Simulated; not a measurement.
## Simulated STM of 2 layers of MgO on Au(100)

Wanted: filled- and empty-state images of 2 layers of MgO on Au(100).

Calculated with an electronic-structure code; plane-wave DFT, PBE-D3(BJ), built-in PAW, in the first sound run; inputs show where later runs differ.

### 1. The structure

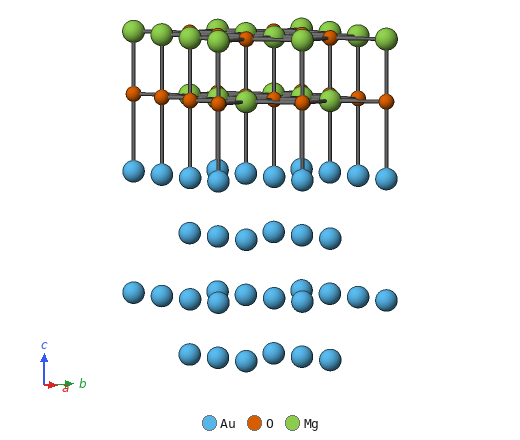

The starting structure, seen from the side, with the c axis up (gold blue, oxygen orange, magnesium green). 3×2×1 cells are drawn. Some periodic images of atoms are drawn too.

The cell holds 8 atoms: 4 Au, 2 O and 2 Mg. Its edges and angles: a = 2.977 Å, b = 2.977 Å, c = 27.825 Å, α = 90.0°, β = 90.0°, γ = 90.0°. Vacuum lies along c.

### 2. Relaxation

The structure is relaxed first, because levels and dipoles at a surface follow the positions of the outer atoms.

Input file input.yaml:

```yaml
crystal:
  lattice:
    - [2.97691955, 0.0, 0.0]
    - [0.0, 2.97691955, 0.0]
    - [0.0, 0.0, 27.825]
  atoms:
    - { symbol: Au, position: [0.5, 0.5, 0.3054806828] }
    - { symbol: Au, position: [0.0, 0.0, 0.3787960467] }
    - { symbol: Au, position: [0.5, 0.5, 0.4521114106] }
    - { symbol: Au, position: [0.0, 0.0, 0.5254267745] }
    - { symbol: O, position: [0.0, 0.0, 0.6188679245] }
    - { symbol: Mg, position: [0.5, 0.5, 0.6188679245] }
    - { symbol: O, position: [0.5, 0.5, 0.6945193172] }
    - { symbol: Mg, position: [0.0, 0.0, 0.6945193172] }
kpoints:
  mp_grid: { grid: [9, 9, 1] }
hamiltonian:
  xc: pbe
  dispersion: d3bj
scf:
  occupations: { method: fermi_dirac, width: 0.1 }
  convergence: { dr2_threshold: 1.0e-08 }
efield:
  axis: 3
  dipole_correction: true
  ramp_position: 0.97
  ramp_width: 0.06
relax:
  f_tol: 0.015
  max_steps: 90
  constraints: [{ sites: [0, 1] }]
output:
  write_potential: true
  write_density: true
  volumetric_format: npy
```

Launch:

```bash
$ dft run input.yaml --threads 4 --pin off --max-ram 6144MiB --backend cpu --events-out ev --progress --plain --runs-dir out
```

Numbers of over 12 decimals in the logs are rounded to 6 here.

The log of the run:

```text
Engine: dft, aarch64-unknown-linux-gnu
Pseudopotentials: kind: paw
Pseudopotential: Au, paw, valence charge 19, recommended cutoff 420 eV (normal), Au.paw
Pseudopotential: O, paw, valence charge 6, recommended cutoff 420 eV (normal), O.paw
Pseudopotential: Mg, paw, valence charge 10, recommended cutoff 420 eV (normal), Mg.paw
Functional definition: PBE
  parameter kappa = 0.804
  parameter beta = 0.066725
  exchange = pbe_x(kappa = kappa, mu = beta*pi^2/3)
  correlation = pbe_c(beta = beta)
Crystal: 8 atoms, lattice volume = 246.587 Å³
Basis set: ecut = 420 eV, 4681 PW (Γ), exchange–correlation on 40×40×384 points (8 copies of the dense FFT grid, shifted against one another)
Bands: 65, of which v1, the nominal top of the filled ones, is band 54 counted from 1 (53 counted from 0)
Symmetry: 8 space group operations
Space group: P4mm (ITA 99), of the structure as read, at distance tolerance 6.3e-5 Å
k-points: 15 of 81
Non-local potential: Au, projectors of the file, l = 0: 3, l = 1: 2, l = 2: 2, l = 3: 1
Non-local potential: O, projectors of the file, l = 0: 2, l = 1: 2, l = 2: 1
Non-local potential: Mg, projectors of the file, l = 0: 3, l = 1: 2, l = 2: 1
PAW form: soft (Blöchl's): semilocal exchange-correlation on the pseudo side does not see the compensation charge
PAW one-centre angular grid: Au, 590 points (default); XC on 64 Gauss nodes
PAW one-centre angular grid: O, 110 points (default); XC on 64 Gauss nodes
PAW one-centre angular grid: Mg, 110 points (default); XC on 64 Gauss nodes
Initial density: superposition of atomic densities (neutral atoms: chi_scale 0, normalization atom), corrected by the library's trained network
Initial wavefunctions: pseudopotential atomic-orbital guess
Functional: x = pbe(κ = 0.804, μ = 0.219515), c = pbe(β = 0.066725)
SCF iter   1: F=—  HF=-57586.731576 eV  |F-HF|=—  |Δ(HF+E_count)|=         —  Δρ=2.79e-3  dr2=2.78e-1  ethr=1.77e-3  p=0.099 e·Å  D=7.26e-2 V/Å  ΔV_dip=-2.02 eV  dr2_dipole=7.23e-2  V_vac-E_F(+/−)=2.69/4.71 eV  ⟨swp⟩=7.1  Hψ=3928  notcnv=0  defer=25
efield: sawtooth ramp at fractional position 0.9700 (set: `efield.ramp_position`, or a place that a band, a saddle search or an elastic batch's reference lends), width 0.0600; the density the first Hamiltonian is built on has a dipole p = 0.099 e·Å; the dipole correction subtracts the counter field D = 7.26e-2 V/Å, which shifts the + side's vacuum level by -2.02 eV against the − side's; the planar-averaged density in the ramp window peaks in size at 2.2e-5 e/Å³
preconditioner: auto → LDOS  [metal: Δε(μ)=0.024 eV  Ē_g=9.527 eV  σ=0.100 eV  W_gap=0.06  n_scr=56 (ndim 8)  ℏωp=18.3 eV  f_vac=0.503  D(μ)=1.52/eV (n_scr^D=8)  β→1.0]
SCF iter   2: F=—  HF=-57586.723177 eV  |F-HF|=—  |Δ(HF+E_count)|=   8.40e-3  Δρ=1.30e-3  dr2=6.84e-3  ethr=2.58e-4  p=0.121 e·Å  D=8.87e-2 V/Å  ΔV_dip=-2.47 eV  dr2_dipole=2.91e-4  V_vac-E_F(+/−)=2.60/5.06 eV  ⟨swp⟩=2.4  Hψ=1333  notcnv=0  defer=44
SCF iter   3: F=—  HF=-57586.724235 eV  |F-HF|=—  |Δ(HF+E_count)|=   1.06e-3  Δρ=1.14e-3  dr2=5.29e-3  ethr=6.34e-6  p=0.119 e·Å  D=8.73e-2 V/Å  ΔV_dip=-2.43 eV  dr2_dipole=4.96e-4  V_vac-E_F(+/−)=2.61/5.04 eV  ⟨swp⟩=3.1  Hψ=2033  notcnv=0  defer=44
SCF iter   4: F=—  HF=-57586.723050 eV  |F-HF|=—  |Δ(HF+E_count)|=   1.19e-3  Δρ=3.36e-4  dr2=3.89e-4  ethr=4.90e-6  p=0.121 e·Å  D=8.91e-2 V/Å  ΔV_dip=-2.48 eV  dr2_dipole=1.01e-5  V_vac-E_F(+/−)=2.60/5.07 eV  ⟨swp⟩=2.1  Hψ=1500  notcnv=0  defer=44
SCF iter   5: F=—  HF=-57586.722970 eV  |F-HF|=—  |Δ(HF+E_count)|=   7.96e-5  Δρ=8.43e-5  dr2=2.24e-5  ethr=3.60e-7  p=0.122 e·Å  D=8.93e-2 V/Å  ΔV_dip=-2.49 eV  dr2_dipole=1.76e-6  V_vac-E_F(+/−)=2.59/5.08 eV  ⟨swp⟩=2.6  Hψ=1482  notcnv=0  defer=44
SCF iter   6: F=—  HF=-57586.723021 eV  |F-HF|=—  |Δ(HF+E_count)|=   5.03e-5  Δρ=2.61e-5  dr2=2.58e-6  ethr=2.07e-8  p=0.122 e·Å  D=8.92e-2 V/Å  ΔV_dip=-2.48 eV  dr2_dipole=7.38e-7  V_vac-E_F(+/−)=2.59/5.08 eV  ⟨swp⟩=2.7  Hψ=1573  notcnv=0  defer=44
SCF iter   7: F=—  HF=-57586.723002 eV  |F-HF|=—  |Δ(HF+E_count)|=   1.92e-5  Δρ=6.69e-6  dr2=1.95e-7  ethr=2.39e-9  p=0.122 e·Å  D=8.93e-2 V/Å  ΔV_dip=-2.49 eV  dr2_dipole=5.53e-8  V_vac-E_F(+/−)=2.59/5.08 eV  ⟨swp⟩=2.1  Hψ=1397  notcnv=0  defer=44
SCF iter   8: F=—  HF=-57586.723002 eV  |F-HF|=—  |Δ(HF+E_count)|=   1.81e-7  Δρ=2.35e-6  dr2=1.56e-8  ethr=1.81e-10  p=0.122 e·Å  D=8.93e-2 V/Å  ΔV_dip=-2.49 eV  dr2_dipole=1.67e-9  V_vac-E_F(+/−)=2.59/5.08 eV  ⟨swp⟩=2.1  Hψ=1408  notcnv=0  defer=44
SCF iter   9: F=-57586.723002 eV  HF=-57586.723002 eV  |F-HF|=1.60e-8  |Δ(HF+E_count)|=   6.04e-8  Δρ=6.36e-7  dr2=9.69e-10  ethr=9.26e-12  p=0.122 e·Å  D=8.94e-2 V/Å  ΔV_dip=-2.49 eV  dr2_dipole=5.88e-11  V_vac-E_F(+/−)=2.59/5.08 eV  ⟨swp⟩=9.4  Hψ=6157  notcnv=0
SCF 1 converged in 9 iterations: F = -57586.723002 eV  dr2 = 9.69e-10
  greatest PAW one-centre occupation: 1.000 electrons in one spin orbital (limit 2), on the Au atom at site 2 (counted from 0), in its partial waves of l = 0
relax step   1: F+E_penalty+E_count = -57586.72300188 eV  Δ(F+E_penalty+E_count) = +0.000e0 eV  max|allowed force component| = 5.385e-1 eV/Å  Δτ_max = 0.0000 Å  (9 SCF iters, accepted)
Initial density: handed on by an earlier stage of this run
Initial wavefunctions: those handed on with the density
iter 1 solved again at ethr=2.67e-4 eV; its pass at ethr=3.10e-3 eV (dr2=2.89e-1 eV) is discarded
SCF iter   1: F=—  HF=-57586.806866 eV  |F-HF|=—  |Δ(HF+E_count)|=         —  Δρ=8.40e-3  dr2=2.90e-1  ethr=2.67e-4  p=0.122 e·Å  D=8.94e-2 V/Å  ΔV_dip=-2.49 eV  dr2_dipole=1.53e-2  V_vac-E_F(+/−)=2.57/5.06 eV  ⟨swp⟩=1.0  Hψ=3971  notcnv=0  defer=36
efield: sawtooth ramp at fractional position 0.9700 (set: `efield.ramp_position`, or a place that a band, a saddle search or an elastic batch's reference lends), width 0.0600; the density the first Hamiltonian is built on has a dipole p = 0.122 e·Å; the dipole correction subtracts the counter field D = 8.94e-2 V/Å, which shifts the + side's vacuum level by -2.49 eV against the − side's; the planar-averaged density in the ramp window peaks in size at 3.6e-6 e/Å³
preconditioner: auto → LDOS  [metal: Δε(μ)=0.097 eV  Ē_g=9.715 eV  σ=0.100 eV  W_gap=0.23  n_scr=56 (ndim 8)  ℏωp=18.3 eV  f_vac=0.508  D(μ)=1.32/eV (n_scr^D=8)  β→1.0]
SCF iter   2: F=—  HF=-57586.817171 eV  |F-HF|=—  |Δ(HF+E_count)|=   1.03e-2  Δρ=6.80e-3  dr2=2.30e-1  ethr=2.67e-4  p=0.125 e·Å  D=9.17e-2 V/Å  ΔV_dip=-2.55 eV  dr2_dipole=6.13e-8  V_vac-E_F(+/−)=2.52/5.07 eV  ⟨swp⟩=3.0  Hψ=1722  notcnv=0  defer=36
[...]
SCF iter   5: F=—  HF=-57586.771335 eV  |F-HF|=—  |Δ(HF+E_count)|=   2.27e-5  Δρ=6.12e-5  dr2=8.55e-6  ethr=9.44e-8  p=0.093 e·Å  D=6.80e-2 V/Å  ΔV_dip=-1.89 eV  dr2_dipole=4.74e-7  V_vac-E_F(+/−)=3.17/5.06 eV  ⟨swp⟩=2.8  Hψ=1504  notcnv=0  defer=37
SCF iter   6: F=—  HF=-57586.771339 eV  |F-HF|=—  |Δ(HF+E_count)|=   4.04e-6  Δρ=1.59e-5  dr2=3.78e-7  ethr=7.91e-9  p=0.093 e·Å  D=6.80e-2 V/Å  ΔV_dip=-1.89 eV  dr2_dipole=1.08e-9  V_vac-E_F(+/−)=3.17/5.06 eV  ⟨swp⟩=2.3  Hψ=1794  notcnv=0  defer=36
SCF iter   7: F=—  HF=-57586.771340 eV  |F-HF|=—  |Δ(HF+E_count)|=   1.09e-6  Δρ=3.78e-6  dr2=4.32e-8  ethr=3.50e-10  p=0.093 e·Å  D=6.81e-2 V/Å  ΔV_dip=-1.89 eV  dr2_dipole=6.04e-10  V_vac-E_F(+/−)=3.17/5.06 eV  ⟨swp⟩=2.8  Hψ=1528  notcnv=0  defer=36
SCF iter   8: F=-57586.771340 eV  HF=-57586.771340 eV  |F-HF|=3.41e-8  |Δ(HF+E_count)|=   3.14e-7  Δρ=1.26e-6  dr2=7.31e-9  ethr=9.26e-12  p=0.093 e·Å  D=6.81e-2 V/Å  ΔV_dip=-1.89 eV  dr2_dipole=1.40e-9  V_vac-E_F(+/−)=3.17/5.06 eV  ⟨swp⟩=9.9  Hψ=6654  notcnv=0
SCF 3 converged in 8 iterations: F = -57586.771340 eV  dr2 = 7.31e-9
relax step   3: F+E_penalty+E_count = -57586.77134027 eV  Δ(F+E_penalty+E_count) = -1.541e-2 eV  max|allowed force component| = 1.413e-1 eV/Å  Δτ_max = 0.0567 Å  (8 SCF iters, accepted)
[...]
relax step   4: F+E_penalty+E_count = -57586.77183157 eV  Δ(F+E_penalty+E_count) = -4.913e-4 eV  max|allowed force component| = 1.182e-1 eV/Å  Δτ_max = 0.0282 Å  (8 SCF iters, accepted)
SCF iter   1: F=—  HF=-57586.772978 eV  |F-HF|=—  |Δ(HF+E_count)|=         —  Δρ=4.61e-4  dr2=8.77e-4  ethr=8.47e-6  p=0.090 e·Å  D=6.64e-2 V/Å  ΔV_dip=-1.85 eV  dr2_dipole=4.53e-5  V_vac-E_F(+/−)=3.21/5.06 eV  ⟨swp⟩=3.0  Hψ=1961  notcnv=0  defer=36
efield: sawtooth ramp at fractional position 0.9700 (set: `efield.ramp_position`, or a place that a band, a saddle search or an elastic batch's reference lends), width 0.0600; the density the first Hamiltonian is built on has a dipole p = 0.090 e·Å; the dipole correction subtracts the counter field D = 6.64e-2 V/Å, which shifts the + side's vacuum level by -1.85 eV against the − side's; the planar-averaged density in the ramp window peaks in size at 1.7e-6 e/Å³
preconditioner: auto → LDOS  [metal: Δε(μ)=0.193 eV  Ē_g=9.778 eV  σ=0.100 eV  W_gap=0.41  n_scr=56 (ndim 8)  ℏωp=18.3 eV  f_vac=0.510  D(μ)=1.25/eV (n_scr^D=8)  β→1.0]
SCF iter   2: F=—  HF=-57586.772911 eV  |F-HF|=—  |Δ(HF+E_count)|=   6.71e-5  Δρ=2.72e-4  dr2=2.35e-4  ethr=8.12e-7  p=0.087 e·Å  D=6.38e-2 V/Å  ΔV_dip=-1.78 eV  dr2_dipole=6.43e-6  V_vac-E_F(+/−)=3.29/5.06 eV  ⟨swp⟩=2.1  Hψ=1670  notcnv=0  defer=36
SCF iter   3: F=—  HF=-57586.772854 eV  |F-HF|=—  |Δ(HF+E_count)|=   5.69e-5  Δρ=1.40e-4  dr2=5.97e-5  ethr=2.18e-7  p=0.089 e·Å  D=6.50e-2 V/Å  ΔV_dip=-1.81 eV  dr2_dipole=3.03e-7  V_vac-E_F(+/−)=3.26/5.06 eV  ⟨swp⟩=2.3  Hψ=1506  notcnv=0  defer=36
SCF iter   4: F=—  HF=-57586.772783 eV  |F-HF|=—  |Δ(HF+E_count)|=   7.02e-5  Δρ=3.28e-5  dr2=3.76e-6  ethr=5.53e-8  p=0.088 e·Å  D=6.46e-2 V/Å  ΔV_dip=-1.80 eV  dr2_dipole=4.72e-8  V_vac-E_F(+/−)=3.27/5.06 eV  ⟨swp⟩=2.8  Hψ=1507  notcnv=0  defer=36
SCF iter   5: F=—  HF=-57586.772750 eV  |F-HF|=—  |Δ(HF+E_count)|=   3.39e-5  Δρ=1.08e-5  dr2=3.05e-7  ethr=3.48e-9  p=0.088 e·Å  D=6.45e-2 V/Å  ΔV_dip=-1.79 eV  dr2_dipole=6.66e-8  V_vac-E_F(+/−)=3.27/5.06 eV  ⟨swp⟩=2.7  Hψ=1469  notcnv=0  defer=36
SCF iter   6: F=—  HF=-57586.772750 eV  |F-HF|=—  |Δ(HF+E_count)|=   1.44e-7  Δρ=3.09e-6  dr2=1.97e-8  ethr=2.82e-10  p=0.088 e·Å  D=6.45e-2 V/Å  ΔV_dip=-1.80 eV  dr2_dipole=5.73e-9  V_vac-E_F(+/−)=3.27/5.06 eV  ⟨swp⟩=2.0  Hψ=1385  notcnv=0  defer=36
SCF iter   7: F=-57586.772750 eV  HF=-57586.772750 eV  |F-HF|=3.50e-8  |Δ(HF+E_count)|=   1.30e-7  Δρ=9.59e-7  dr2=2.68e-9  ethr=9.26e-12  p=0.088 e·Å  D=6.45e-2 V/Å  ΔV_dip=-1.80 eV  dr2_dipole=2.68e-10  V_vac-E_F(+/−)=3.27/5.06 eV  ⟨swp⟩=9.9  Hψ=6344  notcnv=0
SCF 5 converged in 7 iterations: F = -57586.772750 eV  dr2 = 2.68e-9
relax step   5: F+E_penalty+E_count = -57586.77274990 eV  Δ(F+E_penalty+E_count) = -9.183e-4 eV  max|allowed force component| = 8.223e-3 eV/Å  Δτ_max = 0.0174 Å  (7 SCF iters, accepted)
NSCF: frozen V_eff on 15 k-points
the band table was solved once a step of the walk had ended and its energy, with any forces and stress, was formed, with the checks that follow a solve (5567 applications of the Hamiltonian). They found nothing against the state; the energy, forces and stress were not computed again (output.eigenvalues in the input reference)
WARN: The output density's exchange-correlation potential varies sharply where the density is thin. Do not read a vacuum level from v_tot or v_xc, or from such a field of the output density. On a cell that repeats whose density bears no net charge and no dipole along the vacuum's axis use v_es (v_loc + v_h of the components); under efield.dipole_correction with no amplitude use v_es + v_field, which holds any externa [...]
SCF converged after 7 iterations
Free energy (F): -57586.772750 eV
Harris-Foulkes:  -57586.772750 eV  (|F-HF|=3.50e-8)
Internal energy: -57586.732286 eV  (E = F + TS)
E sigma→0 (E₀):  -57586.752518 eV
Entropy (-TS):   -0.040463 eV (-5.058 meV/atom)
Fermi energy:    4.826180 eV
Dipole field:    D = 0.064553 V/Å  (p = 0.087968 e·Å, saw-weighted, corrected)
Work function:   Φ+ = 3.2678 eV   Φ− = 5.0640 eV
Levels:          The Fermi level and band energies are counted from a zero that moves with the ramp; work functions are not
--- Per-component energies (eV) ---
  E_band       = -2752.201261
  E_kinetic    = 2923.468818
  E_local      = -180382.133328  (includes V_loc(G=0)·N_el)
  E_nonlocal   = 583.726275
  E_hartree    = 88529.017598
  E_xc         = -1118.097937
  E_vxc        = -1364.469351  (∫ρ·V_xc dr)
  E_paw        = -39728.130199  (= ΣΔE_a)
  E_vpaw       = -1574.059503  (= ΣTr[D̂ρ^β])
  E_aug_tail   = 0.010643  (compensation charges beyond the density's cutoff)
  E_efield     = 0.002839  (sawtooth field / dipole correction)
  E_vefield    = 3.224312  (∫n·V_field dr)
  E_ewald      = 71608.330583
  E_disp       = -2.927578  (pairwise vdW)
  E_smearing   = -0.040463  (= −TS)
  E_closure    = 0.000000  (closes the sum)
  Σ components = -57586.772750   (vs F -57586.772750, Δ=0.00e0)
--- Forces (eV/Å), atoms counted from 1 ---
  atom   1  Au     0.00000000     0.00000000     0.33962203
  atom   2  Au    -0.00000000     0.00000000    -0.33883597
  atom   3  Au     0.00000000     0.00000000    -0.00337081
  atom   4  Au    -0.00000000     0.00000000     0.00184429
  atom   5  O     -0.00000000     0.00000000     0.00216985
  atom   6  Mg    -0.00000000     0.00000000     0.00186979
  atom   7  O      0.00000000     0.00000000    -0.00822342
  atom   8  Mg    -0.00000000     0.00000000     0.00497554
  max |Σ_I F_I| component: 5.13e-5 eV/Å
--- Band table (eV; the first three rows and the last of 15) ---
  k-point 0: bands = [... 50 lower, 2.7957, 2.8079, 2.9934, 3.0935, 3.0935, 4.8927, 6.3129, 7.0419, ... 7 higher]
  k-point 1: bands = [... 50 lower, 2.6036, 2.8048, 2.9065, 3.1371, 3.4161, 5.3130, 6.8247, 7.3535, ... 7 higher]
  k-point 2: bands = [... 50 lower, 2.6223, 2.7554, 2.9497, 3.1006, 3.9685, 6.2075, 7.5796, 8.4744, ... 7 higher]
  k-point 14: bands = [... 50 lower, 3.0926, 3.4620, 5.7594, 7.1314, 7.6498, 8.8775, 9.3805, 9.5714, ... 7 higher]
--- Relaxed structure (5 steps of the walk, 5 accepted, 0 SCFs on fresh bases) ---
  F+E_penalty+E_count = -57586.77274990 eV   max|allowed force component| = 8.223e-3 eV/Å
  atoms:
    - { symbol: Au, position: [0.5, 0.5, 0.305481] }
    - { symbol: Au, position: [0.0, 0.0, 0.3787960467] }
    - { symbol: Au, position: [0.5, 0.5, 0.449638] }
    - { symbol: Au, position: [0, 0.0, 0.519833] }
    - { symbol: O, position: [0, 0.0, 0.612270] }
    - { symbol: Mg, position: [0.5, 0.5, 0.610615] }
    - { symbol: O, position: [0.5, 0.5, 0.688875] }
    - { symbol: Mg, position: [0, 0.0, 0.687385] }
```

Elapsed: 25 s, on 4 threads of Arm Neoverse V2, shared host; peak memory 0.78 GiB.

The steps of the relaxation:

```csv
step,energy less that of the first step (eV),largest force component (eV/Å)
1,0.0000,0.5385
2,-0.0329,0.3322
3,-0.0483,0.1413
4,-0.0488,0.1182
5,-0.0497,0.0082
```

The run keeps the 8 symmetry operations that it works with, so distortions that break them were not tested.

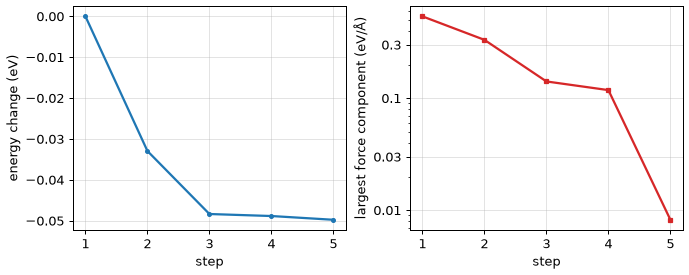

Energy and largest force along the relaxation.

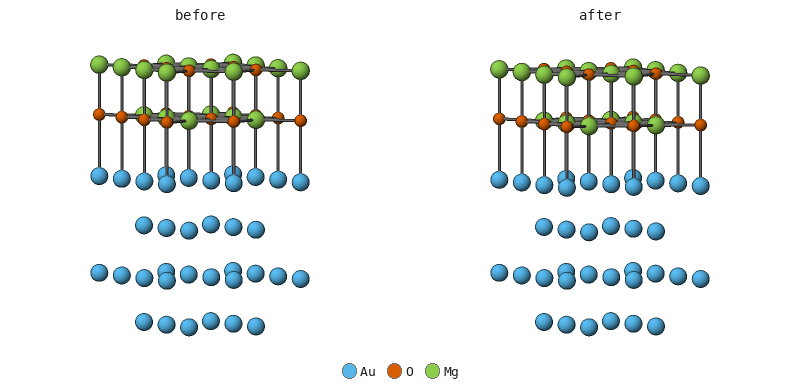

Before and after, at one scale.

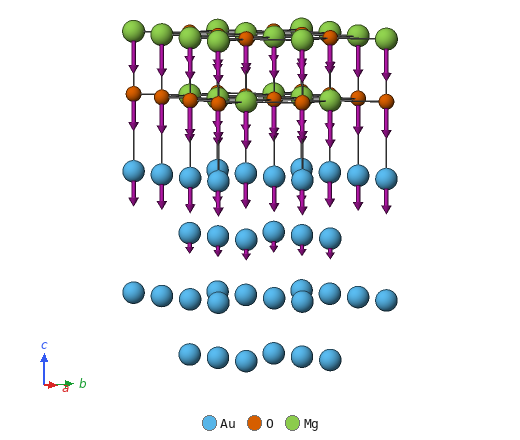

Displacements in the relaxation, exaggerated; the longest in the cell stands for 0.23 Å. 3×2×1 cells are drawn. Some periodic images of atoms are drawn too.

The atoms that moved most (Å):

```csv
atom,dx,dy,dz,length
Mg6,0.000,0.000,-0.230,0.230
Mg8,0.000,0.000,-0.199,0.199
O5,0.000,0.000,-0.184,0.184
O7,0.000,0.000,-0.157,0.157
Au4,0.000,0.000,-0.156,0.156
Au3,0.000,0.000,-0.069,0.069
```

This step gave:

| Item | Value |
| --- | --- |
| energy at zero smearing | -57586.7525 eV |
| work function, upper face | 3.268 eV |
| work function, lower face | 5.064 eV |
| dipole along the normal | 0.08797 e·Å |
| step between the vacuum levels | -1.796 eV |

The relaxation took 5 steps and lowered the energy by 0.050 eV; the largest force on the free atoms ends at 0.0082 eV/Å.

The work function of the upper face is 3.27 eV.

(Continued in part 2 of 3.)

[Logs are printed without paths, hosts, clocks, repeated set-up lines and the standing remarks that a program may print on its own settings, such as how far it seeks lower states.]

[Hosts, paths, dates, database ids (printed as entryN), source tags and the programs' standing remarks are cut or masked in the printed files.]
